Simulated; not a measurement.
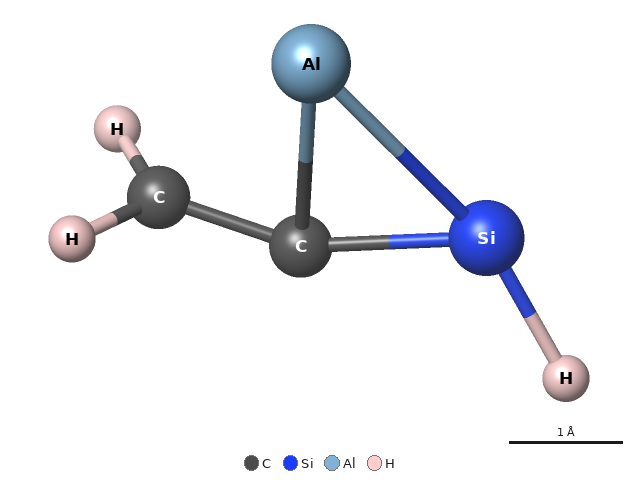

The picture shows a molecular structure as a ball-and-stick model.

The geometry was computed by an optimisation with PBE0-D4/def2-TZVP. No frequency run is at hand to confirm it as a minimum.

Identify the structure.

Formula C₂H₃AlSi. The point group is C1. Coordination, clear cases only: 1 C trigonal planar.

The parts below concern this one geometry. Atoms keep their numbers from picture to picture.

**Shape**

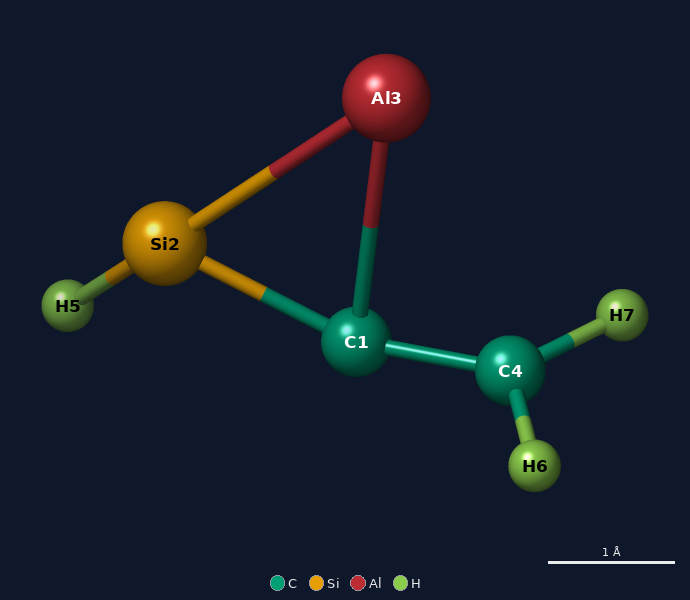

The atoms are numbered. No frequency run is at hand to confirm it as a minimum.

Which atoms are bonded, and how long are the bonds?

| bond | length (Å) |
| --- | --- |
| C1–Si2 | 1.715 |
| C1–Al3 | 2.339 |
| C1–C4 | 1.336 |
| Si2–Al3 | 2.512 |
| Si2–H5 | 1.493 |
| C4–H6 | 1.090 |
| C4–H7 | 1.091 |

**Charges**

The questions are on Mulliken charges. No frequency run is at hand to confirm it as a minimum. Method: RKS PBE0-D4/def2-TZVP.

**Which atom carries the highest charge (most positive or least negative)?**

H6, H7 (0.16 e).

**And the lowest?**

C4 (−0.28 e).

Give the Mulliken charges atom by atom.

```json
{"atom": "C1", "value (e)": "−0.11"}
{"atom": "Si2", "value (e)": "−0.06"}
{"atom": "Al3", "value (e)": "0.12"}
{"atom": "C4", "value (e)": "−0.28"}
{"atom": "H5", "value (e)": "0.02"}
{"atom": "H6", "value (e)": "0.16"}
{"atom": "H7", "value (e)": "0.16"}
```

**Electronic properties**

No frequency run is at hand to confirm it as a minimum. Level of theory: RKS PBE0-D4/def2-TZVPP.

**What is the LUMO energy (Kohn–Sham orbital)?**

−1.67 eV.

**What is the dispersion correction?**

−16.3 kJ/mol.

**What is the HOMO energy (Kohn–Sham orbital)?**

−6.07 eV.

**Dipole moment**

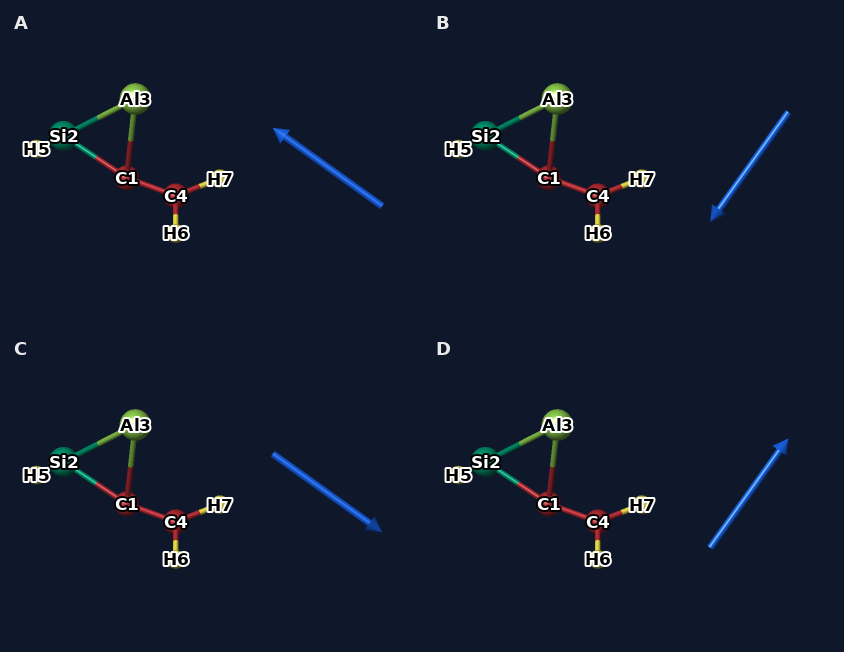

The same molecule four times, each with an arrow. No frequency run is at hand to confirm it as a minimum. Method: RKS PBE0-D4/def2-TZVP.

**Which arrow points along the dipole moment, from the negative to the positive end?**

C. The dipole moment is 0.64 D; it points from the side of H5 to the side of H6, H7 (the outermost atoms at the two ends).

Mulliken values depend strongly on the basis set and can even reverse the polarity of a bond.

Wall-clock times with 7 atoms in the input: PBE0-D4/def2-TZVPP, 2.9 s; PBE0-D4/def2-TZVP, 63 s. They ran on 2 threads of Arm Neoverse V1. Launch command: `dft run in.yaml --threads 2 --pin off --events-out ev --progress --plain --max-ram 4352MiB`. This isn't a like-for-like benchmark. The hosts were shared, and the program was a development build.
